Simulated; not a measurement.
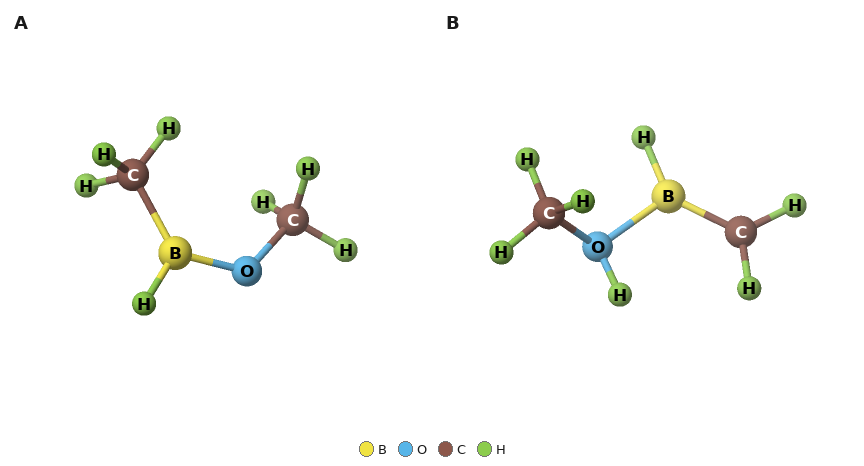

2 stationary structures of one formula. Geometries: PBE0-D4/def2-TZVP. Electronic energies: RHF/STO-3G, without zero-point energy. Each is one conformer, not always the lowest.

Which is lowest in energy, and by how much?

Answer. A is lowest (a minimum); B lies 366.9 kJ/mol above it (a minimum).

Cost: two timed runs behind this (inputs of 11 atoms) took 0.1 s of wall time each, on 4 threads of Arm Neoverse V1. The hosts were shared, and the program was a development build.
